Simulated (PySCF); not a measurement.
## NMR shielding calculation, with input and output: C₄H₆ClN₃

The run: NMR shielding calculation of C₄H₆ClN₃, SMILES Cc1nn(C)nc1Cl. Method and program: GIAO PBE0/pcSseg-1 NMR shielding, non-relativistic, gas phase (PySCF 2.14.0).

The geometry comes from this level: GFN2-xTB, MD frame at 250 fs, 300 K. It belongs to a series of runs on one base structure; here: MD frame at 250 fs, 300 K. Figures and captions count atoms from 1; the log counts them from 0 in places.

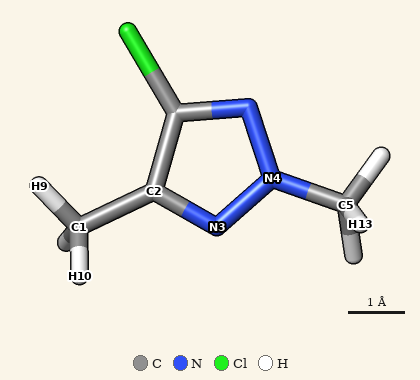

The structure (stick view, seen on its broad side; atoms are numbered from 1 in the order of the input). Bond lengths as drawn: C–C 1.46 to 1.51 Å, C–Cl 1.70 Å, C–H 1.05 to 1.14 Å, C–N 1.30 to 1.42 Å and N–N 1.32 to 1.34 Å.

Summary

```json
{"quantity": "outcome", "value": "converged"}
{"quantity": "total energy", "value": "−779.867657 hartree"}
{"quantity": "HOMO", "value": "−7.11 eV"}
{"quantity": "LUMO", "value": "−0.34 eV"}
{"quantity": "dipole moment", "value": "1.93 D"}
{"quantity": "isotropic shielding, C", "value": "37.9 to 176.1 ppm"}
{"quantity": "isotropic shielding, N", "value": "−105.4 to 9.6 ppm"}
{"quantity": "isotropic shielding, Cl", "value": "800.2 ppm"}
{"quantity": "isotropic shielding, H", "value": "26.4 to 29.9 ppm"}
{"quantity": "hardware", "value": "1 CPU thread, shared host"}
{"quantity": "wall time", "value": "50 s"}
{"quantity": "peak memory", "value": "0.73 GiB"}
```

The input
```
{"job": {"kind": "nmr", "xc": "PBE0", "basis": "pcSseg-1", "pop": false}, "charge": 0, "multiplicity": 1}
C     -2.486600    -0.774900    -0.298400
C     -1.052100    -0.377900    -0.022300
N     -0.013700    -1.096000    -0.323700
N      1.068200    -0.358400    -0.189400
C      2.334500    -0.963100    -0.372800
N      0.805000     0.898800     0.203700
C     -0.500600     0.948700     0.246800
Cl    -1.174300     2.404100     0.807300
H     -3.082900    -0.087500     0.227700
H     -2.523400    -1.804800    -0.022100
H     -2.850400    -0.657300    -1.335800
H      2.294800    -1.611000    -1.265400
H      2.650400    -1.659600     0.428500
H      3.030800    -0.076700    -0.508300
```

The first line tells a small driver script what to run in PySCF; the rest is the geometry in Å.

Run as:
```bash
OMP_NUM_THREADS=1 python <driver script> task.json out
```

The program's output
```
coarse grid: 12880 points
cycle   1  E = -779.7711324310  dE =  1.508e+00  |g| = 4.947e-01  |ddm| = 3.615e+00
cycle   2  E = -779.7196679759  dE =  5.146e-02  |g| = 7.334e-01  |ddm| = 9.499e-01
cycle   3  E = -779.8231606242  dE = -1.035e-01  |g| = 9.385e-02  |ddm| = 5.751e-01
cycle   4  E = -779.8240759001  dE = -9.153e-04  |g| = 6.772e-02  |ddm| = 1.259e-01
cycle   5  E = -779.8250914071  dE = -1.016e-03  |g| = 1.380e-02  |ddm| = 6.133e-02
cycle   6  E = -779.8251319865  dE = -4.058e-05  |g| = 3.295e-03  |ddm| = 1.269e-02
cycle   7  E = -779.8251344199  dE = -2.433e-06  |g| = 9.383e-04  |ddm| = 3.518e-03
final grid: 121792 points
cycle   8  E = -779.8676475448  dE = -3.584e-05  |g| = 6.497e-03  |ddm| = 3.062e-02
cycle   9  E = -779.8676455373  dE =  2.008e-06  |g| = 6.980e-03  |ddm| = 1.208e-02
cycle  10  E = -779.8676565398  dE = -1.100e-05  |g| = 1.955e-03  |ddm| = 7.090e-03
cycle  11  E = -779.8676573570  dE = -8.172e-07  |g| = 4.640e-04  |ddm| = 1.909e-03
cycle  12  E = -779.8676574018  dE = -4.477e-08  |g| = 6.937e-05  |ddm| = 4.343e-04
cycle  13  E = -779.8676574027  dE = -9.150e-10  |g| = 3.080e-05  |ddm| = 1.082e-04
```

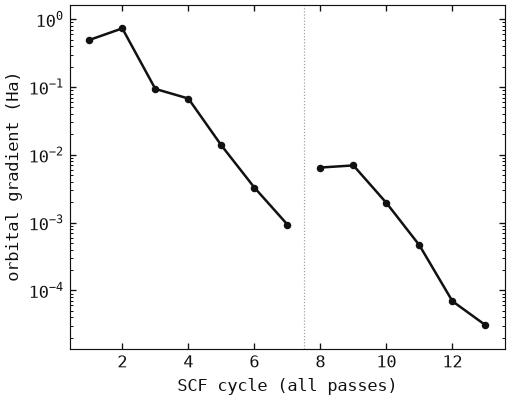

Convergence of the self-consistent field: orbital gradient against the SCF cycle. The dotted line marks the change from a coarse to the final integration grid. The first 7 cycles use a coarse grid, the final grid takes over at cycle 8, and the field converges after 13 cycles in all.

```
converged SCF energy = -779.8676574027

GIAO shielding tensors (ppm)
atom      isotropic    diamagn.    paramagn.     s11        s22        s33       span
  0 C      176.054     245.868     -69.815    155.582    177.687    194.892     39.310
  1 C       42.802     255.214    -212.411    -18.391     30.319    116.480    134.871
  2 N     -105.417     328.393    -433.809   -337.816   -131.612    153.178    490.993
  3 N        9.562     334.861    -325.299   -116.843     61.367     84.163    201.006
  4 C      142.849     243.674    -100.825    119.840    126.214    182.491     62.651
  5 N     -100.562     324.991    -425.553   -304.374   -137.303    139.991    444.364
  6 C       37.915     252.894    -214.979    -39.812     66.802     86.754    126.566
  7 Cl     800.155    1146.841    -346.686    574.144    800.512   1025.810    451.666
  8 H       29.950      29.108       0.841     24.526     30.586     34.738     10.213
  9 H       29.402      27.730       1.672     24.056     28.005     36.145     12.089
 10 H       29.236      27.446       1.790     25.562     25.864     36.281     10.719
 11 H       27.009      28.371      -1.363     22.951     25.939     32.137      9.186
 12 H       27.184      27.761      -0.577     24.003     24.504     33.044      9.041
 13 H       26.430      27.135      -0.705     21.663     26.105     31.521      9.859
```

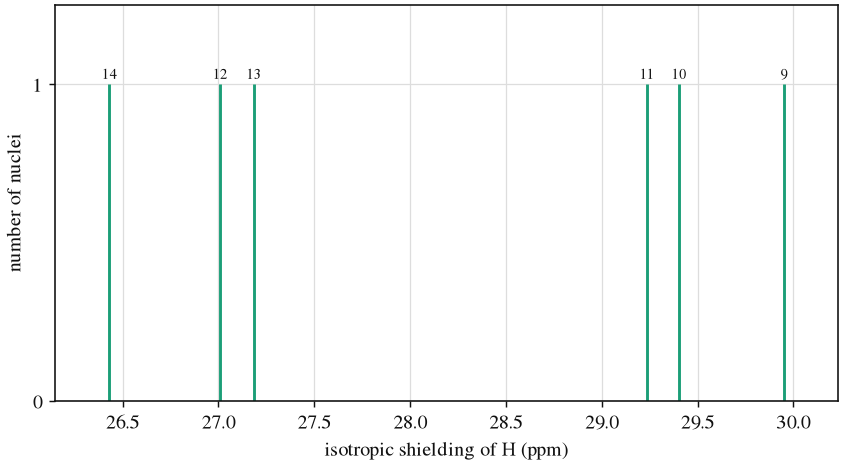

Isotropic shieldings of the hydrogen nuclei in this fixed geometry, labelled by atom number; shielding grows to the right, so chemical shift grows to the left. The least shielded is H14 (26.4 ppm), the most shielded H9 (29.9 ppm).

Hardware: one thread of Intel Xeon at 2.5 GHz. The machine was shared with other jobs.
